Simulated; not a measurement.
**Run report: Rb₃Al, single-point calculation**

System: Rb₃Al (I4/mmm, 4 atoms in the cell).
Method: DFT PBE, scalar-relativistic, plane waves, PAW, no spin polarisation.

The structure was built on a prototype by a generator; it need not be a known phase. It belongs to a series of runs on one base structure; here: TiAl3 (D0_22) type (I4/mmm, No. 139). Figures and captions count atoms from 1; the log counts them from 0 in places.

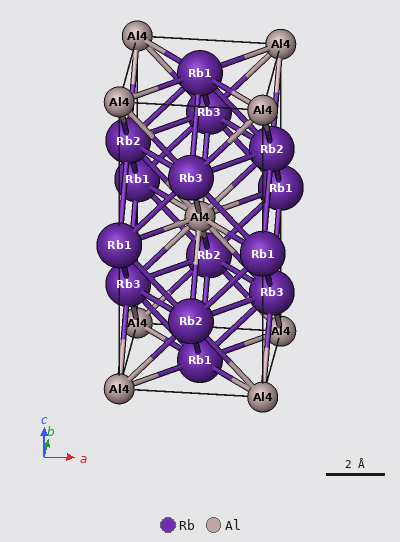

**Figure 1.** The structure as given in the input (ball-and-stick view of the cell 2 times as large as that of the calculation, set on its symmetry axes, seen at an oblique angle; atoms are numbered from 1 in the order of the input). Near neighbours in the crystal (not all of them lie inside the picture): Rb has 4 Al at 3.53 to 3.74 Å and 8 Rb at 3.53 to 3.74 Å; Al has 12 Rb at 3.53 to 3.74 Å.

**The input**
```yaml
crystal:
  lattice:
    - [-2.4948163916, 2.4948163916, 5.5728366149]
    - [2.4948163916, -2.4948163916, 5.5728366149]
    - [2.4948163916, 2.4948163916, -5.5728366149]
  atoms:
    - { symbol: Rb, position: [0.5, 0.5, 0.0] }
    - { symbol: Rb, position: [0.25, 0.75, 0.5] }
    - { symbol: Rb, position: [0.75, 0.25, 0.5] }
    - { symbol: Al, position: [0.0, 0.0, 0.0] }
basis:
  ecutwfc: 420
kpoints:
  mp_grid: { grid: [6, 6, 6] }
hamiltonian:
  xc: pbe
scf:
  occupations: { method: gaussian, width: 0.1 }
  lower_state_search: "off"
output:
  forces: true
  stress: true
  eigenvalues: true
```

Run on 1 thread of Intel Xeon (Granite Rapids), 192 GiB of memory available, shared host.

Command:
```bash
dft run input.yaml --threads 1 --pin off --max-ram 2560MiB --backend cpu --events-out ev --progress --plain --runs-dir out
```

**What the program printed**
```
Engine: dft, x86_64-unknown-linux-gnu
Pseudopotentials: kind: paw
Pseudopotential: Rb, paw, valence charge 9, recommended cutoff 420 eV (normal), Rb.paw
Pseudopotential: Al, paw, valence charge 3, recommended cutoff 420 eV (normal), Al.paw
Functional definition: PBE
  parameter kappa = 0.804
  parameter beta = 0.06672455060314922
  exchange = pbe_x(kappa = kappa, mu = beta*pi^2/3)
  correlation = pbe_c(beta = beta)
Crystal: 4 atoms, lattice volume = 138.744 Å³
Basis set: ecut = 420 eV, 2687 PW (Γ), exchange–correlation on 90×90×90 points (8 copies of the dense FFT grid, shifted against one another)
Bands: 19, of which v1, the nominal top of the filled ones, is band 15 counted from 1 (14 counted from 0)
Symmetry: 16 space group operations
Space group: I4/mmm (ITA 139), of the structure as read, at distance tolerance 5.2e-5 Å
k-points: 30 of 216
Non-local potential: Rb, projectors of the file, l = 0: 3, l = 1: 2, l = 2: 2
Non-local potential: Al, projectors of the file, l = 0: 2, l = 1: 2, l = 2: 1
PAW form: soft (Blöchl's): semilocal exchange-correlation on the pseudo side does not see the compensation charge
PAW one-centre angular grid: Rb, 110 points (default); XC on 64 Gauss nodes
PAW one-centre angular grid: Al, 110 points (default); XC on 64 Gauss nodes
Initial density: superposition of atomic densities (neutral atoms: chi_scale 0, normalization atom), corrected by the library's trained network
Initial wavefunctions: pseudopotential atomic-orbital guess
Functional: x = pbe(κ = 0.804, μ = 0.2195149727645171), c = pbe(β = 0.06672455060314922)
SCF iter   1: F=—  HF=-10336.987470 eV  |F-HF|=—  |Δ(HF+E_count)|=         —  Δρ=4.48e-3  dr2=7.11e-2  ethr=1.77e-3  ⟨swp⟩=6.8  Hψ=3062  notcnv=0
preconditioner: auto → Kerker (q_TF=auto, 2.114 Å⁻¹)  [metal: Δε(μ)=0.007 eV  Ē_g=11.420 eV  σ=0.100 eV  W_gap=0.04  n_scr=30 (ndim 8)  ℏωp=15.4 eV  f_vac=0.000  D(μ)=2.63/eV (n_scr^D=14)]
SCF iter   2: F=—  HF=-10336.977473 eV  |F-HF|=—  |Δ(HF+E_count)|=   1.00e-2  Δρ=2.96e-3  dr2=3.41e-2  ethr=2.37e-4  ⟨swp⟩=1.0  Hψ=812  notcnv=0
SCF iter   3: F=—  HF=-10336.968695 eV  |F-HF|=—  |Δ(HF+E_count)|=   8.78e-3  Δρ=6.52e-4  dr2=8.36e-4  ethr=1.14e-4  ⟨swp⟩=2.0  Hψ=661  notcnv=0
SCF iter   4: F=—  HF=-10336.968649 eV  |F-HF|=—  |Δ(HF+E_count)|=   4.59e-5  Δρ=2.37e-4  dr2=2.35e-4  ethr=2.79e-6  ⟨swp⟩=2.1  Hψ=901  notcnv=0
SCF iter   5: F=—  HF=-10336.968605 eV  |F-HF|=—  |Δ(HF+E_count)|=   4.47e-5  Δρ=1.06e-4  dr2=1.85e-5  ethr=7.83e-7  ⟨swp⟩=2.7  Hψ=876  notcnv=0
SCF iter   6: F=—  HF=-10336.968489 eV  |F-HF|=—  |Δ(HF+E_count)|=   1.16e-4  Δρ=1.95e-5  dr2=7.10e-7  ethr=6.18e-8  ⟨swp⟩=2.4  Hψ=939  notcnv=0
SCF iter   7: F=-10336.968489 eV  HF=-10336.968489 eV  |F-HF|=6.90e-9  |Δ(HF+E_count)|=   1.34e-7  Δρ=4.40e-6  dr2=4.73e-8  ethr=3.33e-10  ⟨swp⟩=7.9  Hψ=3051  notcnv=0
SCF 1 converged in 7 iterations: F = -10336.968489 eV  dr2 = 4.73e-8
  greatest PAW one-centre occupation: 0.976 electrons in one spin orbital (limit 2), on the Rb atom at site 0 (counted from 0), in its partial waves of l = 0
```

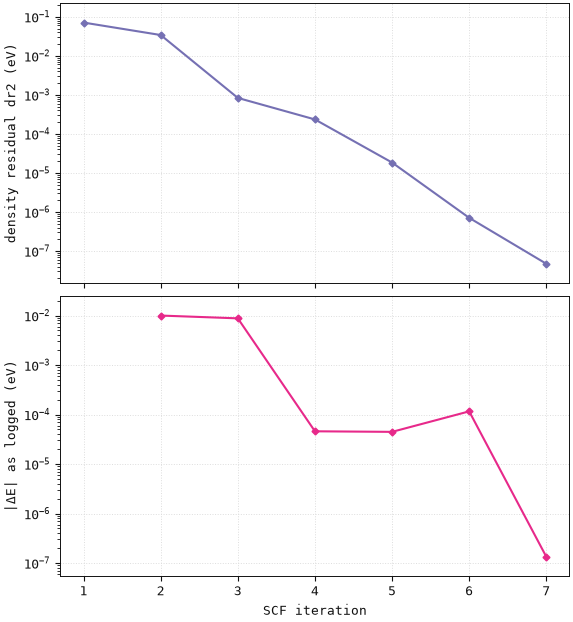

**Figure 2.** Convergence of the self-consistent field: density residual dr2 and size of the energy change against the SCF iteration. The residual falls at every step.

```
SCF converged after 7 iterations
Free energy (F): -10336.968489 eV
Harris-Foulkes:  -10336.968489 eV  (|F-HF|=6.90e-9)
Internal energy: -10336.950250 eV  (E = F + TS)
E sigma→0 (E₀):  -10336.959369 eV
Entropy (-TS):   -0.018239 eV (-4.560 meV/atom)
Fermi energy:    6.688027 eV
--- Per-component energies (eV) ---
  E_band       = -212.001564
  E_kinetic    = 602.195959
  E_local      = -1607.627310  (includes V_loc(G=0)·N_el)
  E_nonlocal   = 533.262162
  E_hartree    = 407.325089
  E_xc         = -431.431370
  E_vxc        = -439.786429  (∫ρ·V_xc dr)
  E_paw        = -8321.619666  (= ΣΔE_a)
  E_vpaw       = -114.696794  (= ΣTr[D̂ρ^β])
  E_aug_tail   = -0.000005  (compensation charges beyond the density's cutoff)
  E_ewald      = -1519.055108
  E_smearing   = -0.018239  (= −TS)
  E_closure    = -0.000000  (closes the sum)
  Σ components = -10336.968489   (vs F -10336.968489, Δ=0.00e0)
--- Forces (eV/Å), atoms counted from 1 ---
  atom   1  Rb    -0.00000000     0.00000000     0.00000000
  atom   2  Rb    -0.00000000     0.00000000     0.00000000
  atom   3  Rb     0.00000000     0.00000000    -0.00000000
  atom   4  Al    -0.00000000     0.00000000    -0.00000000
  max |Σ_I F_I| component: 6.94e-18 eV/Å
--- Stress (GPa, compression-positive) ---
        6.919038       0.000000       0.000000
        0.000000       6.919038       0.000000
        0.000000      -0.000000       5.392800
  P = ⅓ Tr σ = 6.4103 GPa (64.103 kbar)
--- Band table (eV; the first three rows and the last of 30) ---
  k-point 0: bands = ["-22.0614", "-21.8178", "-21.7856", "-6.6689", "-6.5998", "-6.5998", "-5.9559", "-5.9559", "-5.8663", "-5.6575", "-5.6103", "-5.6103", "1.5827", "6.2868", "6.3463", "7.3627", "7.3627", "8.6999", "8.8498"]
  k-point 1: bands = ["-22.0304", "-21.8444", "-21.7888", "-6.7703", "-6.4865", "-6.3593", "-6.1319", "-6.0573", "-5.8498", "-5.7447", "-5.6820", "-5.5758", "1.9318", "6.1191", "6.4936", "7.0159", "7.1558", "8.9031", "9.1720"]
  k-point 2: bands = ["-21.9629", "-21.8969", "-21.7997", "-6.9148", "-6.5564", "-6.3208", "-6.2585", "-5.9541", "-5.8380", "-5.7868", "-5.6321", "-5.5372", "2.4300", "5.5618", "6.7020", "6.9877", "8.0569", "8.1126", "8.9247"]
  k-point 29: bands = ["-22.0338", "-21.8181", "-21.8149", "-6.6754", "-6.6754", "-6.2227", "-6.1954", "-5.8445", "-5.8092", "-5.8092", "-5.6668", "-5.6668", "2.1676", "5.0311", "6.7487", "7.6556", "8.0176", "8.0176", "8.4957"]
```

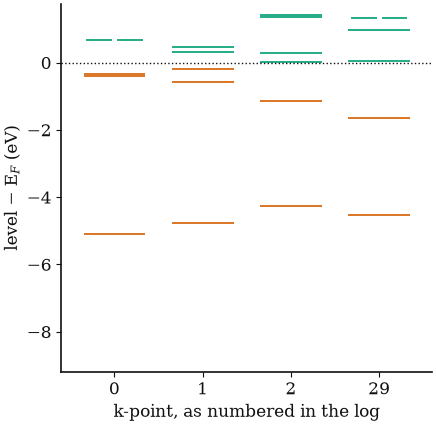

**Figure 3.** Kohn–Sham levels near the Fermi level (dotted) at the few k-points that the log prints; levels within 0.02 eV of each other stand side by side. The system is metallic on the full mesh.

**Key numbers**

```csv
quantity,value
outcome,converged
space group (tolerance 0.01 Å),I4/mmm (139)
electrons treated,30
free energy,−10336.9685 eV
Fermi energy,6.688 eV
gap on the k-point mesh,none (metallic)
pressure,6.41 GPa
largest force (length of the vector),under 0.001 eV/Å
wall time,2.1 s
peak memory,0.44 GiB
```

**Remarks**

The cell is under a pressure of 6.4 GPa at this level, so it is not at its equilibrium volume.
